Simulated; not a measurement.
# BeH2: single-point calculation

System: BeH2 (Fm-3m, 3 atoms in the cell).
Method: independent-particle optics of r2SCAN bands, plane waves, PAW, no spin polarisation.

The structure was built on a prototype by a generator. The geometry comes from this level: r2SCAN. Figures and captions count atoms from 1; the log counts them from 0 in places.

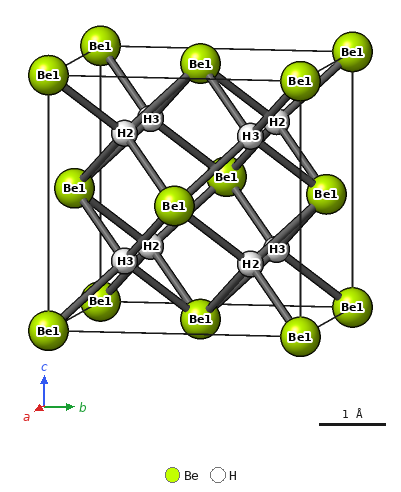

Fig. 1: The structure as given in the input (ball-and-stick view of the cell 4 times as large as that of the calculation, set on its symmetry axes, seen slightly off an axis; atoms are numbered from 1 in the order of the input). An atom can appear more than once, as a periodic image. Near neighbours in the periodic cell (some may lie outside the picture): Be has 8 H at 1.71 Å; H has 4 Be at 1.71 Å.

Input
```yaml
crystal:
  lattice:
    - [0.0, 1.9749473532, 1.9749473532]
    - [1.9749473532, 0.0, 1.9749473532]
    - [1.9749473532, 1.9749473532, 0.0]
  atoms:
    - { symbol: Be, position: [0.0, 0.0, 0.0] }
    - { symbol: H, position: [0.25, 0.25, 0.25] }
    - { symbol: H, position: [0.75, 0.75, 0.75] }
kpoints:
  mp_grid: { grid: [8, 8, 8] }
hamiltonian:
  xc: r2scan
scf:
  occupations: { method: fermi_dirac, width: 0.02 }
output:
  optics:
    e_range: [0, 12]
    de: 0.05
    sigma: 0.1
    bands: { spectra_wanted_up_to: 12 }
  write_density: true
  write_potential: true
  elf: true
  volumetric_format: npy
```

Run as:
```bash
dft run input.yaml --threads 4 --pin off --max-ram 3686MiB --backend cpu --events-out ev --progress --plain --runs-dir out
```

The program's output
```
Engine: dft, aarch64-unknown-linux-gnu
Pseudopotentials: kind: paw
Pseudopotential: Be, paw, valence charge 2, recommended cutoff 500 eV (meta_gga), Be.paw
Pseudopotential: H, paw, valence charge 1, recommended cutoff 500 eV (meta_gga), H.paw
Functional definition: r2SCAN
  parameter k0 = 0.174
  parameter k1 = 0.065
  parameter a1 = 4.9479
  exchange = r2scan_x(k0 = k0, k1 = k1, a1 = a1)
  correlation = r2scan_c
Crystal: 3 atoms, lattice volume = 15.406 Å³
Basis set: ecut = 500 eV, 387 PW (Γ), exchange–correlation on 96×96×96 points (64 copies of the dense FFT grid, shifted against one another)
Bands: 6, of which v1, the nominal top of the filled ones, is band 2 counted from 1 (1 counted from 0)
Symmetry: 48 space group operations
Space group: Fm-3m (ITA 225), of the structure as read, at distance tolerance 2.5e-5 Å
k-points: 29 of 512
Non-local potential: Be, projectors of the file, l = 0: 2, l = 1: 2, l = 2: 1
Non-local potential: H, projectors of the file, l = 0: 2, l = 1: 1
PAW form: soft (Blöchl's): semilocal exchange-correlation on the pseudo side does not see the compensation charge
PAW frozen core: Be, regenerated for the run's functional (the file was generated under x = pbe(κ = 0.804, μ = 0.2195149727645171), c = pbe(β = 0.06672455060314922))
PAW one-centre angular grid: Be, 302 points (default); XC on 255 of its mesh's 2635 points in the sphere
PAW one-centre angular grid: H, 302 points (default); XC on 160 Gauss nodes
Initial density: superposition of atomic densities (neutral atoms: chi_scale 0, normalization atom), corrected by the library's trained network
Initial wavefunctions: pseudopotential atomic-orbital guess
Functional: x = r2scan, c = r2scan; τ floored in thin density (d = 2e-4 eV/Å³)
SCF iter   1: F=—  HF=-123.804429 eV  |F-HF|=—  |Δ(HF+E_count)|=         —  Δρ=5.19e-3  dr2=4.62e-3  dr2_τ=2.17e-2  ethr=1.77e-3  ⟨swp⟩=5.6  Hψ=1582  notcnv=0
preconditioner: auto → none  [insulator: Δε(μ)=0.245 eV  Ē_g=15.066 eV  σ=0.020 eV  W_gap=0.99  n_scr=0 (ndim 8)  ℏωp=18.9 eV  f_vac=0.000  D(μ)=0.01/eV (n_scr^D=0)  ε∞_Penn≈2.6]
SCF iter   2: F=—  HF=-123.847837 eV  |F-HF|=—  |Δ(HF+E_count)|=   4.34e-2  Δρ=4.58e-3  dr2=2.90e-3  dr2_τ=1.16e-5  ethr=1.16e-4  ⟨swp⟩=2.8  Hψ=600  notcnv=0  defer=4
SCF iter   3: F=—  HF=-123.847519 eV  |F-HF|=—  |Δ(HF+E_count)|=   3.18e-4  Δρ=6.03e-4  dr2=3.42e-5  dr2_τ=2.35e-6  ethr=7.25e-5  ⟨swp⟩=2.8  Hψ=327  notcnv=0  defer=4
SCF iter   4: F=—  HF=-123.847525 eV  |F-HF|=—  |Δ(HF+E_count)|=   6.01e-6  Δρ=4.38e-4  dr2=1.96e-5  dr2_τ=2.90e-7  ethr=8.55e-7  ⟨swp⟩=2.2  Hψ=225  notcnv=0  defer=4
SCF iter   5: F=—  HF=-123.847525 eV  |F-HF|=—  |Δ(HF+E_count)|=   5.10e-8  Δρ=1.11e-4  dr2=1.43e-6  dr2_τ=1.26e-8  ethr=4.90e-7  ⟨swp⟩=1.0  Hψ=170  notcnv=0  defer=4
SCF iter   6: F=—  HF=-123.847525 eV  |F-HF|=—  |Δ(HF+E_count)|=   1.69e-7  Δρ=4.60e-5  dr2=2.47e-7  dr2_τ=2.26e-9  ethr=3.57e-8  ⟨swp⟩=1.1  Hψ=174  notcnv=0  defer=4
SCF iter   7: F=—  HF=-123.847525 eV  |F-HF|=—  |Δ(HF+E_count)|=   6.68e-8  Δρ=6.42e-6  dr2=4.80e-9  dr2_τ=4.24e-11  ethr=6.17e-9  ⟨swp⟩=2.0  Hψ=227  notcnv=0  defer=4
SCF iter   8: F=—  HF=-123.847525 eV  |F-HF|=—  |Δ(HF+E_count)|=   1.43e-9  Δρ=6.73e-7  dr2=5.21e-11  dr2_τ=4.59e-13  ethr=1.20e-10  ⟨swp⟩=2.2  Hψ=227  notcnv=0  defer=4
SCF iter   9: F=-123.847525 eV  HF=-123.847525 eV  |F-HF|=9.95e-14  |Δ(HF+E_count)|=  1.27e-11  Δρ=3.28e-8  dr2=1.22e-13  dr2_τ=1.11e-15  ethr=1.00e-12  ⟨swp⟩=2.6  Hψ=381  notcnv=0
SCF 1 converged in 9 iterations: F = -123.847525 eV  dr2 = 1.22e-13
  greatest PAW one-centre occupation: 0.347 electrons in one spin orbital (limit 2), on the H atom at site 2 (counted from 0), in its partial waves of l = 0
NSCF: frozen V_eff on 29 k-points
Optics k sum: 0 of 29 k-points
Optics k sum: 2 of 29 k-points
Optics k sum: 3 of 29 k-points
Optics k sum: 5 of 29 k-points
Optics k sum: 6 of 29 k-points
Optics k sum: 8 of 29 k-points
Optics k sum: 9 of 29 k-points
Optics k sum: 11 of 29 k-points
Optics k sum: 12 of 29 k-points
Optics k sum: 14 of 29 k-points
Optics k sum: 15 of 29 k-points
Optics k sum: 16 of 29 k-points
Optics k sum: 18 of 29 k-points
Optics k sum: 19 of 29 k-points
Optics k sum: 21 of 29 k-points
Optics k sum: 22 of 29 k-points
Optics k sum: 24 of 29 k-points
Optics k sum: 25 of 29 k-points
Optics k sum: 27 of 29 k-points
Optics k sum: 28 of 29 k-points
Optics k sum: 29 of 29 k-points
Optics k sum: 0 of 29 k-points
Optics k sum: 2 of 29 k-points
Optics k sum: 3 of 29 k-points
Optics k sum: 5 of 29 k-points
Optics k sum: 6 of 29 k-points
Optics k sum: 8 of 29 k-points
Optics k sum: 9 of 29 k-points
Optics k sum: 11 of 29 k-points
Optics k sum: 12 of 29 k-points
Optics k sum: 14 of 29 k-points
Optics k sum: 15 of 29 k-points
Optics k sum: 16 of 29 k-points
Optics k sum: 18 of 29 k-points
Optics k sum: 19 of 29 k-points
Optics k sum: 21 of 29 k-points
Optics k sum: 22 of 29 k-points
Optics k sum: 24 of 29 k-points
Optics k sum: 25 of 29 k-points
Optics k sum: 27 of 29 k-points
Optics k sum: 28 of 29 k-points
Optics k sum: 29 of 29 k-points
Optics k sum: 0 of 29 k-points
Optics k sum: 2 of 29 k-points
Optics k sum: 3 of 29 k-points
Optics k sum: 5 of 29 k-points
Optics k sum: 6 of 29 k-points
Optics k sum: 8 of 29 k-points
Optics k sum: 9 of 29 k-points
Optics k sum: 11 of 29 k-points
Optics k sum: 12 of 29 k-points
Optics k sum: 14 of 29 k-points
Optics k sum: 15 of 29 k-points
Optics k sum: 16 of 29 k-points
Optics k sum: 18 of 29 k-points
Optics k sum: 19 of 29 k-points
Optics k sum: 21 of 29 k-points
Optics k sum: 22 of 29 k-points
Optics k sum: 24 of 29 k-points
Optics k sum: 25 of 29 k-points
Optics k sum: 27 of 29 k-points
Optics k sum: 28 of 29 k-points
Optics k sum: 29 of 29 k-points
Optics k sum: 0 of 29 k-points
Optics k sum: 2 of 29 k-points
Optics k sum: 3 of 29 k-points
Optics k sum: 5 of 29 k-points
Optics k sum: 6 of 29 k-points
Optics k sum: 8 of 29 k-points
Optics k sum: 9 of 29 k-points
Optics k sum: 11 of 29 k-points
Optics k sum: 12 of 29 k-points
Optics k sum: 14 of 29 k-points
Optics k sum: 15 of 29 k-points
Optics k sum: 16 of 29 k-points
Optics k sum: 18 of 29 k-points
Optics k sum: 19 of 29 k-points
Optics k sum: 21 of 29 k-points
Optics k sum: 22 of 29 k-points
Optics k sum: 24 of 29 k-points
Optics k sum: 25 of 29 k-points
Optics k sum: 27 of 29 k-points
Optics k sum: 28 of 29 k-points
Optics k sum: 29 of 29 k-points
Optics k sum: 0 of 29 k-points
Optics k sum: 2 of 29 k-points
Optics k sum: 3 of 29 k-points
Optics k sum: 5 of 29 k-points
Optics k sum: 6 of 29 k-points
Optics k sum: 8 of 29 k-points
Optics k sum: 9 of 29 k-points
Optics k sum: 11 of 29 k-points
Optics k sum: 12 of 29 k-points
Optics k sum: 14 of 29 k-points
Optics k sum: 15 of 29 k-points
Optics k sum: 16 of 29 k-points
Optics k sum: 18 of 29 k-points
Optics k sum: 19 of 29 k-points
Optics k sum: 21 of 29 k-points
Optics k sum: 22 of 29 k-points
Optics k sum: 24 of 29 k-points
Optics k sum: 25 of 29 k-points
Optics k sum: 27 of 29 k-points
Optics k sum: 28 of 29 k-points
Optics k sum: 29 of 29 k-points
Optics k sum: 0 of 29 k-points
Optics k sum: 2 of 29 k-points
Optics k sum: 3 of 29 k-points
Optics k sum: 5 of 29 k-points
Optics k sum: 6 of 29 k-points
Optics k sum: 8 of 29 k-points
Optics k sum: 9 of 29 k-points
Optics k sum: 11 of 29 k-points
Optics k sum: 12 of 29 k-points
Optics k sum: 14 of 29 k-points
Optics k sum: 15 of 29 k-points
Optics k sum: 16 of 29 k-points
Optics k sum: 18 of 29 k-points
Optics k sum: 19 of 29 k-points
Optics k sum: 21 of 29 k-points
Optics k sum: 22 of 29 k-points
Optics k sum: 24 of 29 k-points
Optics k sum: 25 of 29 k-points
Optics k sum: 27 of 29 k-points
Optics k sum: 28 of 29 k-points
Optics k sum: 29 of 29 k-points
output.optics: what the bands over the 9 summed would add to eps1, eps2 and the energy-loss function is held between a lower and an upper bound (6 Lanczos steps). eps1, eps2 and their loss function (loss_summed_bands) are given on every row as the summed bands alone make them. Along an axis, on a row where the two bounds hold the loss function to about 1 % of the greater of itself and 0.5 % of |1/eps|, its cell (loss_completed) is given, with the completed eps1 and eps2 that it is formed of (a cell that is left empty reads nan in the table and null in the record). The two bounds hold it so along every axis on all 240 rows up to 12.000 eV. The run works to bound the rows up to 12.000 eV and no higher ones: a peak of the loss function over that energy may be left empty with no warning. To have the run work for it, set output.optics.bands.spectra_wanted_up_to to a higher energy. perfect_screening_sum, loss_f_sum_n_eff and, beside carriers, perfect_screening_limit are those of loss_summed_bands: over the bounded function the two sums would run over rows that are not all bounded, and lack what the bands left out lay past the top of the energy grid. Bounded is said of the bands left out alone, which are those that the basis at basis.ecutwfc holds: it says nothing of that cutoff, of the k-point mesh, of what the sum inside its cells errs by (eps2_relative_error), of the factors of all_electron_strengths, nor of how far the SCF is converged. The bands left out are taken at the k-points, and what their mean over the points' cells stands off that by is in neither bound: the run's estimate of it, which the test of a row counts in, is 0.14 % of |eps| at the most among the values given; where the mean stood off by over 0.5 % the points' spread read 0.1 to 3 times that
SCF converged after 9 iterations
Free energy (F): -123.847525 eV
Harris-Foulkes:  -123.847525 eV  (|F-HF|=9.95e-14)
Internal energy: -123.846315 eV  (E = F + TS)
E sigma→0 (E₀):  -123.846920 eV
Entropy (-TS):   -0.001210 eV (-0.403 meV/atom)
Fermi energy:    6.467108 eV
--- Per-component energies (eV) ---
  E_band       = -3.557786
  E_kinetic    = 47.854099
  E_local      = -17.618342  (includes V_loc(G=0)·N_el)
  E_nonlocal   = 6.660493
  E_hartree    = 3.930264
  E_xc         = -37.163809
  E_vxc        = -48.224446  (∫ρ·V_xc dr)
  E_paw        = -61.685860  (= ΣΔE_a)
  E_vpaw       = -2.410858  (= ΣTr[D̂ρ^β])
  E_aug_tail   = -0.000946  (compensation charges beyond the density's cutoff)
  E_vtau       = 2.321686  (kinetic-family band-sum trace: ∫τ·v_τ [+ j·A + Jᵃ·Aᵃ] dr)
  E_ewald      = -65.810186
  E_core_change = -0.012027  (= ΣΔE_core)
  E_smearing   = -0.001210  (= −TS)
  E_closure    = -0.000000  (closes the sum)
  Σ components = -123.847525   (vs F -123.847525, Δ=0.00e0)
--- Band table (eV; the first three rows and the last of 29) ---
  k-point 0: bands = ["-8.5011", "10.2583", "16.8398", "16.8398", "16.8398", "21.7082"]
  k-point 1: bands = ["-8.1098", "8.9028", "15.1943", "16.1557", "16.1557", "22.7634"]
  k-point 2: bands = ["-6.9367", "5.2467", "15.0625", "15.1592", "15.1592", "21.9129"]
  k-point 28: bands = ["-0.3776", "-0.3776", "6.4477", "7.6826", "19.0492", "19.0492"]
```

File v_z.tsv
```
# z_ang	v_es[eV]	v_tot[eV]
# format = dft-planar-average/11
# xc	r2scan
# density_cutoff_ev	2000
# datasets	Be=:simpson_from_first_knot:soft:shift=0	H=:simpson_from_first_knot:soft
# lattice	0.000000000	1.974947353	1.974947353
# lattice	1.974947353	0.000000000	1.974947353
# lattice	1.974947353	1.974947353	0.000000000
# sites	3
# site	4	0.000000000	0.000000000	0.000000000
# site	1	0.987473677	0.987473677	0.987473677
# site	1	2.962421030	2.962421030	2.962421030
0.000000	-4.165010e0	-1.550125e1
0.116375	-3.957320e0	-1.528853e1
0.232750	-3.560391e0	-1.487225e1
0.349125	-3.153907e0	-1.436834e1
0.465500	-2.585047e0	-1.359629e1
0.581874	-1.758390e0	-1.260048e1
0.698249	-5.892465e-1	-1.137114e1
0.814624	9.147102e-1	-9.784270e0
0.930999	2.467912e0	-8.044109e0
1.047374	3.880308e0	-6.412297e0
1.163749	5.028409e0	-5.077651e0
1.280124	5.638211e0	-4.336132e0
1.396499	5.779297e0	-4.145655e0
1.512874	5.638211e0	-4.336132e0
1.629248	5.028409e0	-5.077651e0
1.745623	3.880308e0	-6.412297e0
1.861998	2.467912e0	-8.044109e0
1.978373	9.147102e-1	-9.784270e0
2.094748	-5.892465e-1	-1.137114e1
2.211123	-1.758390e0	-1.260048e1
2.327498	-2.585047e0	-1.359629e1
2.443873	-3.153907e0	-1.436834e1
2.560248	-3.560391e0	-1.487225e1
2.676622	-3.957320e0	-1.528853e1
```

File optics_head.txt
```
# E[eV]	eps2_interband_xx	eps2_interband_yy	eps2_interband_zz	eps2_interband_xy	eps2_interband_xz	eps2_interband_yz	eps1_interband_xx	eps1_interband_yy	eps1_interband_zz	eps1_interband_xy	eps1_interband_xz	eps1_interband_yz	eps2_xx	eps2_yy	eps2_zz	eps2_xy	eps2_xz	eps2_yz	eps1_xx	eps1_yy	eps1_zz	eps1
# format = dft-optics/6
# intraband_term = drude
# n_periodic_directions = 3
# eps1_interband_at_0(xx yy zz xy xz yz) = 5.987817 5.987817 5.987817 -0.000000 0.000000 -0.000000
# eps1_interband_at_0_completed(xx yy zz) = 6.000380 6.000380 6.000380
# k_sum = mesh_cells
# eps2_relative_error = 0.0017
# drude_weight_relative_error = 0.0500
# eps1_interband_at_0_relative_error = 0.0500
# f_sum_interband_n_eff(xx yy zz) = 3.322471 3.322471 3.322471
# f_sum_interband_n_eff_momentum_only(xx yy zz) = 2.948470 2.948470 2.948470
# fermi_ev = 6.464365
# fermi_mp_grid = 8 8 8
# fermi_mp_shift = 0 0 0
# occupation_method = fermi_dirac
# smearing_width_ev = 2e-2
# drude_damping_ev = 0e0
# drude_plasma_energy_squared_ev2(xx yy zz xy xz yz) = 54.433836 54.433836 54.433836 -0.000000 -0.000000 0.000000
# drude_plasma_energy_ev(xx yy zz) = 7.377929 7.377929 7.377929
# f_sum_intraband_n_eff(xx yy zz) = 0.608206 0.608206 0.608206
# unresolved_interband_energy_squared_ev2(xx yy zz xy xz yz) = 0.000000 0.000000 0.000000 0.000000 0.000000 0.000000
# f_sum_unresolved_interband_n_eff(xx yy zz) = 0.000000 0.000000 0.000000
# f_sum_n_eff(xx yy zz) = 3.930677 3.930677 3.930677 of n_electrons = 4.000000
# loss_f_sum_n_eff(xx yy zz) = 3.930691 3.930691 3.930691
# perfect_screening_sum(xx yy zz) = 1.000000 1.000000 1.000000
# perfect_screening_sum_on_rows(xx yy zz) = 0.999978 0.999978 0.999978
# perfect_screening_limit(xx yy zz) = 1.000000 1.000000 1.000000
# the maxima of the summed bands' own loss function (the loss_summed_bands columns) are measured between the rows too: peak_sampling_summed_bands says what part of their heights the rows count for, and missed_extrema_summed_bands lists those of which they count for under four fifths, the half width
# peak_sampling_summed_bands_xx(least_part_sampled least_sampled_at_ev n_extrema n_missed) = 9.433566e-1 2.882288224794611 2 0
# peak_sampling_summed_bands_yy(least_part_sampled least_sampled_at_ev n_extrema n_missed) = 9.433566e-1 2.882288224794612 2 0
# peak_sampling_summed_bands_zz(least_part_sampled least_sampled_at_ev n_extrema n_missed) = 9.433566e-1 2.8822882247946113 2 0
# peak_sampling_completed and missed_extrema_completed say the same of the loss function that is bounded in the bands left out (the loss_completed columns), of its maxima between two points that are bounded alone
# peak_sampling_completed_xx(least_part_sampled least_sampled_at_ev n_extrema n_missed) = 9.282953e-1 2.8799385841559393 2 0
# peak_sampling_completed_yy(least_part_sampled least_sampled_at_ev n_extrema n_missed) = 9.282953e-1 2.8799385841559406 2 0
# peak_sampling_completed_zz(least_part_sampled least_sampled_at_ev n_extrema n_missed) = 9.282953e-1 2.87993858415594 2 0
# n_bands = 9
# n_bands_set_by = photon_energy
# the loss_summed_bands columns' heights are not shown to be converged in n_bands (drawn for output.optics.bands)
# valid_up_to_ev = 19.565337
# evaluated_top_ev = 39.700000
# all_electron_strengths = true
# band_completion = completed
# the eps1, eps2 and loss_summed_bands columns, and eps_inf_summed_bands or eps1_interband_at_0, are the summed bands' own on every row. eps_inf is eps_inf_completed where that is given along all three axes. loss_summed_bands is the loss function of that eps1 and eps2 (beside carriers the total's).
# response = whole
# tolerance = 0.01
# method = lanczos_chains
# lanczos_steps = 6
# chains_run = together
# ended_by = wanted_rows_settled
# boundable_up_to_ev = 19.565337
# wanted_up_to_ev = 12.000000
# the run works to bound the rows up to wanted_up_to_ev and no higher ones, so that a peak of the completed columns over that energy may read nan with no warning: a higher spectra_wanted_up_to under output.optics.bands (a deck at auto types it in the place of auto) has the run work for it too
# change_inside_cells = 0.0014 (estimated)
# the bands left out are taken at the k-points, and what their mean over the points' cells stands off that by is in neither bound: this much, as a part of |eps| at the most among the values given, which the test of a row counts in (under method = linear_solves it holds an estimate of how far a sum a
# bound_at_0(xx yy zz) = bounded bounded bounded
# rows_by_bound_xx(bounded bounds_too_wide limited_by_band_error limited_by_mesh_spread above_boundable_range not_finite) = 240 0 0 0 0 0
# rows_by_bound_yy(bounded bounds_too_wide limited_by_band_error limited_by_mesh_spread above_boundable_range not_finite) = 240 0 0 0 0 0
# rows_by_bound_zz(bounded bounds_too_wide limited_by_band_error limited_by_mesh_spread above_boundable_range not_finite) = 240 0 0 0 0 0
# bounded_ranges_ev_xx = 0.050000-12.000000
# bounded_ranges_ev_yy = 0.050000-12.000000
# bounded_ranges_ev_zz = 0.050000-12.000000
```

Summary

| quantity | value |
| --- | --- |
| outcome | converged |
| space group (tolerance 0.01 Å) | Fm-3m (225) |
| electrons treated | 4 |
| free energy | −123.8475 eV |
| Fermi energy | 6.467 eV |
| band gap | none (metallic) |
| hardware | 4 threads of Arm Neoverse V2, 24 GiB of memory available, shared host |
| wall time | 2.8 s (CPU time 9.7 s) |
| peak memory | 0.51 GiB |

Warnings of the run: the optical spectrum is taken on partly filled bands.
